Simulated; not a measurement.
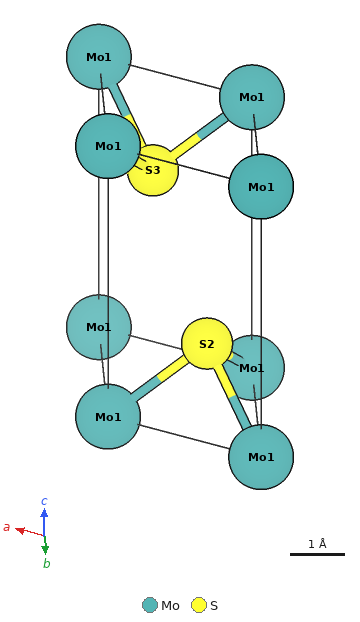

Fig. 1: The structure as given in the input (ball-and-stick view of the cell of the calculation, seen at an oblique angle; atoms are numbered from 1 in the order of the input).

**Run report: MoS₂, single-point calculation**

System: MoS₂ (P-3m1, 3 atoms in the cell).
Method: DFT, PBEsol, plane waves, PAW, no spin polarisation.

The structure was built on a prototype by a generator. The run did not end well. The geometry comes from this level: r2scan-rvv10. Figures and captions count atoms from 1; the log counts them from 0 in places.

## Log
```
scf.n_extra_bands = 4 over 13 filled bands (N_el = 26.0): the run solves 17 bands
Engine: dft, x86_64-unknown-linux-gnu
Pseudopotentials: kind: paw
Pseudopotential: Mo, paw, valence charge 14, recommended cutoff 420 eV (normal), Mo.paw
Pseudopotential: S, paw, valence charge 6, recommended cutoff 420 eV (normal), S.paw
Functional definition: PBEsol
  exchange = pbesol_x
  correlation = pbesol_c
Crystal: 3 atoms, lattice volume = 53.390 Å³
Basis set: ecut = 420 eV, 1063 PW (Γ), exchange–correlation on 48×48×80 points (8 copies of the dense FFT grid, shifted against one another)
Bands: 17, of which v1, the nominal top of the filled ones, is band 13 counted from 1 (12 counted from 0)
Symmetry: 12 space group operations
Space group: P-3m1 (ITA 164), of the structure as read, at distance tolerance 3.8e-5 Å
k-points: 24 of 144
Non-local potential: Mo, projectors of the file, l = 0: 3, l = 1: 2, l = 2: 2, l = 3: 1
Non-local potential: S, projectors of the file, l = 0: 2, l = 1: 2, l = 2: 2
PAW form: soft (Blöchl's): semilocal exchange-correlation on the pseudo side does not see the compensation charge
PAW frozen core: Mo, regenerated for the run's functional, and the local potential with it (the file was generated under x = pbe(κ = 0.804, μ = 0.2195149727645171), c = pbe(β = 0.06672455060314922))
PAW frozen core: S, regenerated for the run's functional, and the local potential with it (the file was generated under x = pbe(κ = 0.804, μ = 0.2195149727645171), c = pbe(β = 0.06672455060314922))
PAW one-centre angular grid: Mo, 590 points (default); XC on 64 Gauss nodes
PAW one-centre angular grid: S, 110 points (default); XC on 64 Gauss nodes
Initial density: superposition of atomic densities (neutral atoms: chi_scale 0, normalization atom), corrected by the library's trained network
Initial wavefunctions: pseudopotential atomic-orbital guess
Functional: x = pbesol(κ = 0.804, μ = 0.12345679012345678), c = pbesol(β = 0.046)
SCF iter   1: F=—  HF=-6669.337225 eV  |F-HF|=—  |Δ(HF+E_count)|=         —  Δρ=6.40e-3  dr2=1.57e-2  ethr=1.77e-3  ⟨swp⟩=4.0  Hψ=4430  notcnv=0
preconditioner: auto → none  [insulator: Δε(μ)=0.227 eV  Ē_g=7.886 eV  σ=0.020 eV  W_gap=0.84  n_scr=10 (ndim 8)  ℏωp=21.6 eV  f_vac=0.008  D(μ)=0.59/eV (n_scr^D=2)  ε∞_Penn≈8.5]
SCF iter   2: F=—  HF=-6669.332692 eV  |F-HF|=—  |Δ(HF+E_count)|=   4.53e-3  Δρ=2.11e-3  dr2=1.45e-3  ethr=6.03e-5  ⟨swp⟩=3.0  Hψ=2537  notcnv=0
SCF iter   3: F=—  HF=-6669.332745 eV  |F-HF|=—  |Δ(HF+E_count)|=   5.30e-5  Δρ=7.01e-4  dr2=1.67e-4  ethr=5.57e-6  ⟨swp⟩=3.0  Hψ=2180  notcnv=0
Error: did not converge after 3 iterations: dr2 = 1.67e-4 (threshold 1.00e-7), under the density mixer `msr1`, which `scf.mixing.algorithm: auto` chose by the deck's other keys (type `scf.mixing.algorithm: msr1` to keep it); raise `scf.max_iter`, which need not help a stalled SCF, or adjust the mixing (`scf.mixing`) or, under a smearing, its width (`scf.occupations.width`, in either direction: another width is another result); this SCF holds its density and magnetisation to the symmetry operations that it keeps, and cannot end on a state that breaks one of them: if the state sought breaks one, re-run with `crystal.symmetry.detect: false`, without `crystal.symmetry.time_reversal: true`, on a non-collinear deck whose state breaks time reversal, with `crystal.symmetry.time_reversal: false` beside it (there exact exchange or a DFT+U term alone can polarise the run; a magnetic state wants starting moments), where the deck allows it (that run may end on another state, and need not converge either); this run sums exchange and correlation on more points than the dense box has (`basis.xc_grid`), where a deck that converges on the dense box may not converge: try another level (where the key is left out runs that use forces, runs that use the stress, dielectric runs by a finite field, finite-displacement phonons, runs of phonons.displacement_patterns under a GGA or a meta-GGA, phonons by method: dfpt, dielectric runs by the response, runs on support functions, runs on PAW files under a meta-GGA or a hybrid on one, runs at kind: all_electron or under a hybrid on a GGA, runs under a text's formulas of a gradient, and runs on PAW files that evaluate rPW86 or Becke's exchange or LYP's correlation can take a finer level, which can go by the root key accuracy; a number is taken as typed), or, where it is served, `1`, the dense box, on which forces and the stress change with where the atoms sit on the grid; a lower level also moves a field's Born charges, by the response (dielectric, § Limitations, in the input reference) or by a finite field; under a meta-GGA, try another mixer (`scf.mixing.algorithm: anderson` or `broyden`); mind that the stability of the state on which such a run converges can go unchecked at the default of `scf.lower_state_search`; see `basis.xc_grid`, Limitations — the other mixer that `auto` picks from is left to try (`scf.mixing.algorithm: broyden`); it can need more iterations, either can converge an SCF that the other leaves open, and the two can end on different states; the input reference at `scf.mixing.algorithm` says more, and from which start to try it
```

This output came from the following input.

## The input
```yaml
crystal:
  lattice:
    - [3.2202374514, 0.0, 0.0]
    - [-1.6101187257, 2.7888074392, 0.0]
    - [0.0, 0.0, 5.9450268322]
  atoms:
    - { symbol: Mo, position: [0.0, 0.0, 0.0] }
    - { symbol: S, position: [0.3333333333, 0.6666666667, 0.2600310812] }
    - { symbol: S, position: [0.6666666667, 0.3333333333, 0.7399689188] }
kpoints:
  mp_grid: { grid: [6, 6, 4] }
hamiltonian:
  xc: pbesol
scf:
  occupations: { method: fermi_dirac, width: 0.02 }
  n_extra_bands: 4
  max_iter: 3
output:
  forces: true
  stress: true
  eigenvalues: true
```

Command:
```bash
dft run input.yaml --threads 4 --pin off --max-ram 3686MiB --backend cpu --events-out ev --progress --plain --runs-dir out
```

## Outcome

```tsv
quantity	value
outcome	not converged
space group (tolerance 0.01 Å)	P-3m1 (164)
hardware	4 threads of an x86-64 CPU, shared host
wall time	1 s (CPU time 2.6 s)
peak memory	0.32 GiB
```

Some settings of this run were drawn to be unusual or wrong. The run did not converge. Its last values are not results.
